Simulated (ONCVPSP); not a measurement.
**Pseudopotential generation for Cl**

System: chlorine (Cl, Z = 17), core [Ne], reference valence 3s2 3p5, valence charge 7.
Method: ONCV potential, LDA (Perdew-Wang 92), fully relativistic, made with ONCVPSP 4.0.1.

## Input file
```
# ATOM AND REFERENCE CONFIGURATION
# atsym  z   nc   nv     iexc    psfile
  Cl 17.00    3    2  -001012      upf
#
#   n    l    f
    1    0    2.00
    2    0    2.00
    2    1    6.00
    3    0    2.00
    3    1    5.00
#
# PSEUDOPOTENTIAL AND OPTIMIZATION
# lmax
    1
#
#   l,   rc,      ep,       ncon, nbas, qcut
    0    1.10    0.00    4    7    6.60
    1    1.15    0.00    5    9    7.60
#
# LOCAL POTENTIAL
# lloc, lpopt,  rc(5),   dvloc0
    4    3    1.10   -1.00
#
# VANDERBILT-KLEINMAN-BYLANDER PROJECTORs
# l, nproj, debl
    0    2    1.30
    1    1    0.30
#
# MODEL CORE CHARGE
# icmod, fcfact, rcfact
    0    0.00    0.00
#
# LOG DERIVATIVE ANALYSIS
# epsh1, epsh2, depsh
   -2.00    5.00    0.02
#
# OUTPUT GRID
# rlmax, drl
    6.00    0.01
#
# TEST CONFIGURATIONS
# ncnf
    4
# nvcnf
#   n    l    f
    2
    3    0    2.00
    3    1    4.00
#
    2
    3    0    2.00
    3    1    3.00
#
    2
    3    0    2.00
    3    1    2.00
#
    2
    3    0    2.00
    3    1    1.00
#
```

Hardware: 1 CPU thread, shared host.

Launched with:
```bash
oncvpspr.x < Cl.dat > Cl.out
```

## Output (extracts)
```
ONCVPSP  (Optimized Norm-Conservinng Vanderbilt PSeudopotential)
relativistic version 4.0.1

#   n    l    f        energy (Ha)
    1    0    2.00    -1.0075328D+02
    2    0    2.00    -9.2493372D+00
    2    1    6.00    -7.0200368D+00    -7.0822521D+00
    3    0    2.00    -7.6038318D-01
    3    1    5.00    -3.1820407D-01    -3.2286539D-01

Reference configufation results
  iterations    21
  all-electron total energy (Ha)   -4.60118624D+02

Begin loop to  construct optimized pseudo wave functions
and semi-local pseudopoentials for all angular momenta

   Wellstate for l =  0  n =  4 kap= -1
     eigenvalue =   0.5396
     asymptotic potential =   1.0396
     half-point radius =  3.5621

Calculating optimized projector #   1

 for l=   0

    Fraction of norm inside rc  0.232142
    Optimizing pswf for qcut=   6.59 a_B^-1,  ecut=  21.73 Ha
    Residual kinetic energy error=  1.05D-03 Ha

    Energy error per electron        Cutoff
         Ha          eV             Ha
         0.01000     0.27211       11.05
         0.00100     0.02721       23.34
         0.00010     0.00272       95.39
         0.00001     0.00027      136.86

Calculating optimized projector #   2

 for l=   0

    Fraction of norm inside rc  0.075625
    Optimizing pswf for qcut=   6.59 a_B^-1,  ecut=  21.73 Ha
    Residual kinetic energy error=  5.50D-04 Ha

    Energy error per electron        Cutoff
         Ha          eV             Ha
         0.01000     0.27211       12.53
         0.00100     0.02721       19.61
         0.00010     0.00272      108.84
         0.00001     0.00027      145.52

Calculating optimized projector #   1

 for l=   1

    Fraction of norm inside rc  0.180746
    Optimizing pswf for qcut=   7.59 a_B^-1,  ecut=  28.84 Ha
    Residual kinetic energy error=  1.74D-03 Ha

    Energy error per electron        Cutoff
         Ha          eV             Ha
         0.01000     0.27211        5.65
         0.00100     0.02721       57.64
         0.00010     0.00272      182.63
         0.00001     0.00027      207.55

Calculating optimized projector #   1

 for l=   1

    Fraction of norm inside rc  0.183969
    Optimizing pswf for qcut=   7.59 a_B^-1,  ecut=  28.84 Ha
    Residual kinetic energy error=  1.61D-03 Ha

    Energy error per electron        Cutoff
         Ha          eV             Ha
         0.01000     0.27211        5.67
         0.00100     0.02721       54.55
         0.00010     0.00272      181.77
         0.00001     0.00027      207.00

Construct Vanderbilt / Kleinmman-Bylander projectors

B matrix Hermiticity error, ll=  0  kap= -1
   1   2    7.5542D-05

  Orthonormal projector coefficients -1.8776E+01  5.3306E+00

 Orthonormal scalar projector coefficients, l =  1
  3.1650E+00  2.3653E-04

 Orthonormal spin-orbit projector coefficients, l =  1
  5.4048E-02 -2.7701E-02

Pseudoatom total energy  -14.916543

Diagnostic tests using Vanderbilt-Kleinman-Bylander pseudopotentials
  relativistic with J = L +/- 1/2 projectors

   l  kap   rcore       rmatch      e in        delta e    norm test   slope test

   0  -1   1.1055163   1.1390821  -0.7603832  -0.0000025   1.0000601   1.0000329
   0  -1   1.1055163   1.1390821   0.5396168   0.0000266   1.0001896   1.0001896

   1  -2   1.1527921   1.1877934  -0.3182041  -0.0000025   1.0000063   0.9999809
   1   1   1.1527921   1.1877934  -0.3228654   0.0000269   1.0000264   1.0000304

Diagnostic tests using Vanderbilt-Kleinman-Bylander pseudopotentials
  relativistic with scalar and spin-orbit non-local projectors

   l  kap   rcore       rmatch      e in        delta e    norm test   slope test

   0  -1   1.1055163   1.1390821  -0.7603832  -0.0000025   1.0000601   1.0000329
   0  -1   1.1055163   1.1390821   0.5396168   0.0000266   1.0001896   1.0001896

   1  -2   1.1527921   1.1877934  -0.3182041  -0.0000025   1.0000061   0.9999812
   1   1   1.1527921   1.1877934  -0.3228654   0.0000268   1.0000262   1.0000308

Ghost test for J = L + 1/2

 Testing for bound ghosts
   n   l    E NL Schr. Eq   E Basis Diag.   E Cutoff

       0                       -7.882896    152.07  WARNING - GHOST(-)
   1   0       -0.760386       -0.728248    152.07

   2   1       -0.318207       -0.255055    225.89

 Testing for highly-localized positive-energy ghosts
       l    <radius>/rc     E Basis Diag.   E Cutoff

Ghost test for J = L - 1/2

 Testing for bound ghosts
   n   l    E NL Schr. Eq   E Basis Diag.   E Cutoff

       0                       -7.882896    152.07  WARNING - GHOST(-)
   1   0       -0.760386       -0.728248    152.07

   2   1       -0.322839       -0.260975    225.89

 Testing for highly-localized positive-energy ghosts
       l    <radius>/rc     E Basis Diag.   E Cutoff

Test configuration 0

   n   l kap    f        eae           eps        diff
   1   0  -1  2.0000 -100.75328223
   2   0  -1  2.0000   -9.24933719
   2   1  -2  4.0000   -7.02003684
   2   1   1  2.0000   -7.08225207
   3   0  -1  2.0000   -0.76038318   -0.76038568   -2.50E-06
   3   1  -2  3.3333   -0.31820407   -0.31820652   -2.45E-06
   3   1   1  1.6667   -0.32286539   -0.32283853    2.69E-05

    Total energies and differences
      AE_ref= -4.60118624E+02  AE_tst= -4.60118624E+02  dif=  0.00E+00
      PS_ref= -1.49165433E+01  PS_tst= -1.49165433E+01  dif= -1.07E-14
      PSP excitation error=  1.07E-14

Test configuration 1

   n   l kap    f        eae           eps        diff
   1   0  -1  2.0000 -101.23394154
   2   0  -1  2.0000   -9.71966816
   2   1  -2  4.0000   -7.49159179
   2   1   1  2.0000   -7.55387548
   3   0  -1  2.0000   -1.17818119   -1.17752096    6.60E-04
   3   1  -2  2.6667   -0.71512950   -0.71463547    4.94E-04
   3   1   1  1.3333   -0.72049716   -0.71996200    5.35E-04

    Total energies and differences
      AE_ref= -4.60118624E+02  AE_tst= -4.59605259E+02  dif=  5.13E-01
      PS_ref= -1.49165433E+01  PS_tst= -1.44033869E+01  dif=  5.13E-01
      PSP excitation error=  2.08E-04

Test configuration 2

   n   l kap    f        eae           eps        diff
   1   0  -1  2.0000 -101.80656534
   2   0  -1  2.0000  -10.27223024
   2   1  -2  4.0000   -8.04644452
   2   1   1  2.0000   -8.10886015
   3   0  -1  2.0000   -1.64887926   -1.64661364    2.27E-03
   3   1  -2  2.0000   -1.16520703   -1.16343237    1.77E-03
   3   1   1  1.0000   -1.17132999   -1.16949213    1.84E-03

    Total energies and differences
      AE_ref= -4.60118624E+02  AE_tst= -4.58667153E+02  dif=  1.45E+00
      PS_ref= -1.49165433E+01  PS_tst= -1.34663496E+01  dif=  1.45E+00
      PSP excitation error=  1.28E-03

Test configuration 3

   n   l kap    f        eae           eps        diff
   1   0  -1  2.0000 -102.46277005
   2   0  -1  2.0000  -10.89712117
   2   1  -2  4.0000   -8.67485163
   2   1   1  2.0000   -8.73747234
   3   0  -1  2.0000   -2.16242163   -2.15706526    5.36E-03
   3   1  -2  1.3333   -1.65925142   -1.65496195    4.29E-03
   3   1   1  0.6667   -1.66617889   -1.66178664    4.39E-03

    Total energies and differences
      AE_ref= -4.60118624E+02  AE_tst= -4.57256129E+02  dif=  2.86E+00
      PS_ref= -1.49165433E+01  PS_tst= -1.20582595E+01  dif=  2.86E+00
      PSP excitation error=  4.21E-03

Test configuration 4

   n   l kap    f        eae           eps        diff
   1   0  -1  2.0000 -103.19780559
   2   0  -1  2.0000  -11.58832011
   2   1  -2  4.0000   -9.37093428
   2   1   1  2.0000   -9.43384145
   3   0  -1  2.0000   -2.71194306   -2.70118729    1.08E-02
   3   1  -2  0.6667   -2.19084748   -2.18213214    8.72E-03
   3   1   1  0.3333   -2.19863041   -2.18974303    8.89E-03

    Total energies and differences
      AE_ref= -4.60118624E+02  AE_tst= -4.55331509E+02  dif=  4.79E+00
      PS_ref= -1.49165433E+01  PS_tst= -1.01399857E+01  dif=  4.78E+00
      PSP excitation error=  1.06E-02
```

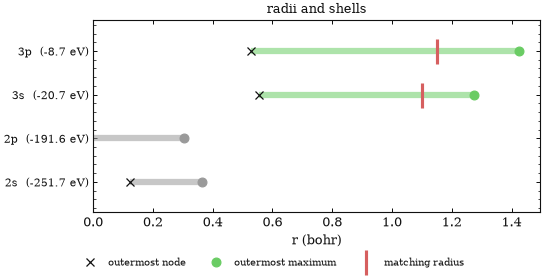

*Outer shells of the all-electron reference atom: each bar runs from the outermost node (or the nucleus) to the outermost maximum of u(r); the tick is the radius chosen for the pseudo-wave. Shells without a tick have no pseudo-wave of their own. Levels, nodes and maxima are from ld1.x, scalar-relativistic.*

- Radii against the shells: 3s: 1.10 bohr, between node and maximum; 3p: 1.15 bohr, between node and maximum.

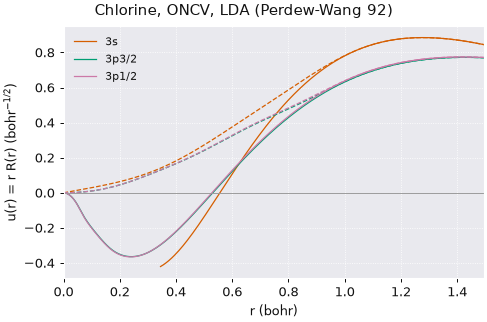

*All-electron valence functions (solid) with their pseudo partners (dashed). The innermost oscillations of some all-electron curves aren't drawn. Reference configuration 3s2 3p5.*

- Matching radii: 3s at 1.10 bohr; 3p3/2 at 1.15 bohr; 3p1/2 at 1.15 bohr. The curves merge smoothly, so the plot gives these only roughly.
- Nodes of the pseudo-waves: 3s has no node; 3p3/2 has no node; 3p1/2 has no node. The potential isn't sound: its ghost test gives GHOST(-) flagged for s at -214.5 eV; no localised positive-energy state flagged.

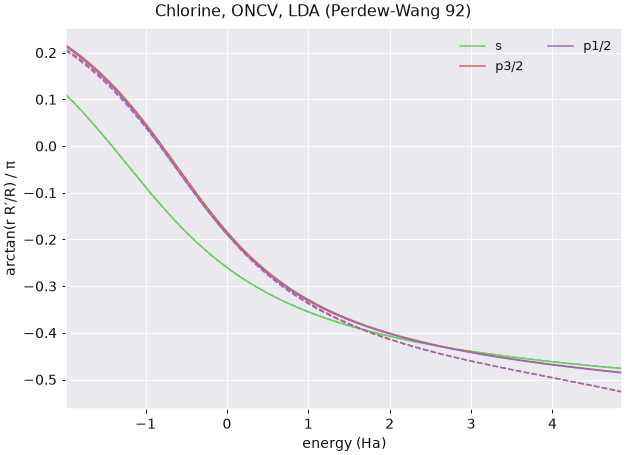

*Unwrapped phase arctan(r R′/R) in units of π against energy, all-electron (solid) and pseudo (dashed); the pseudo phase is matched to the all-electron one at the reference energy. Here R(r) is the radial function. Not drawn: d5/2: not judged; d3/2: not judged; f7/2: not judged; f5/2: not judged.*

- Ghost states: the plot shows none: the two phases stay within 0.14 rad of each other in all channels drawn. The separate test gives: GHOST(-) flagged for s at -214.5 eV; no localised positive-energy state flagged. The bound ghosts lie below the range of the plot.
- Poles, where the radial function vanishes at the test radius: s: all-electron at no energy in the range, pseudo at no energy in the range; p3/2: all-electron at no energy in the range, pseudo at 4.1 Ha; p1/2: all-electron at no energy in the range, pseudo at 4.1 Ha.
- Range over which the phases agree within 0.05 rad: s: over the whole range drawn; p3/2: up to about 2.6 Ha; p1/2: up to about 2.6 Ha.

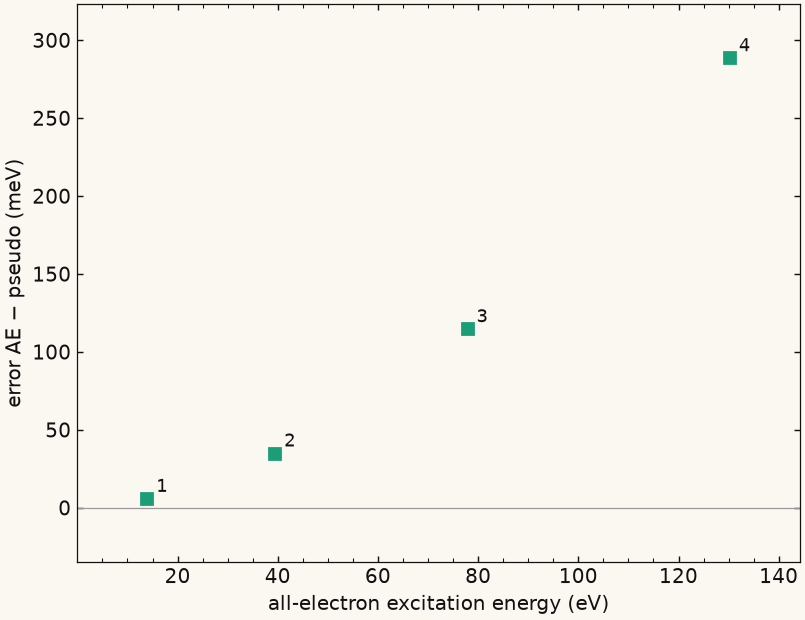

*Errors, all-electron minus pseudo, of the energies of valence configurations relative to the unpolarised reference 3s2 3p5. Points: 1 = 3s2 3p4; 2 = 3s2 3p3; 3 = 3s2 3p2; 4 = 3s2 3p1.*

- Worst configuration: 3s2 3p1 (charge +4): the error is +288 meV on an all-electron energy of +130.27 eV relative to the reference, or 0.22 %.
- Configurations within 10 meV and within 50 meV: 1 and 2 of 4.
- Errors in meV: 3s2 3p4: +5.7; 3s2 3p3: +35; 3s2 3p2: +115; 3s2 3p1: +288.

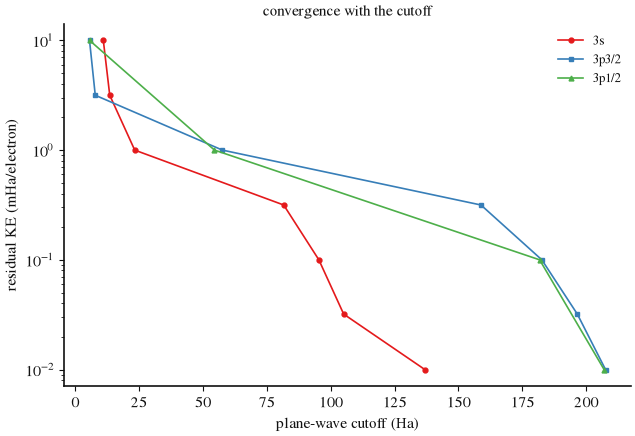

*Residual kinetic energy of the pseudo-waves (the first of each channel, and further valence shells) beyond the plane-wave cutoff, as the generator prints it.*

- Cutoffs for 1 mHa per electron: 3p3/2: 58 Ha; 3p1/2: 55 Ha; 3s: 23 Ha.
- Cutoffs for the occupied states: 58 Ha for 1 mHa and 183 Ha for 0.1 mHa per electron. The first is set by 3p3/2.

## Summary

- outcome: generated, with a ghost state
- cutoffs needed: 58 Ha and 183 Ha (the cutoffs at which the residual kinetic energy of the hardest occupied pseudo-wave falls to 1 and 0.1 mHa per electron)
- ghost test: GHOST(-) flagged for s at -214.5 eV; no localised positive-energy state flagged
- largest excitation error: +288 meV (all-electron minus pseudo) for 3s2 3p1, out of 4 test configurations
- range over which the phases arctan(r R′/R) at the test radius agree within 0.05 rad (a looser test near the poles than one of phase shifts): s: over the whole range computed; p3/2: up to about 2.6 Ha; p1/2: up to about 2.6 Ha; d5/2: not judged, local potential alone; d3/2: not judged, local potential alone; f7/2: not judged, local potential alone; f5/2: not judged, local potential alone
- wall time: 3.2 s

## Notes

The potential has a bound ghost state, so it can't be used as it stands.
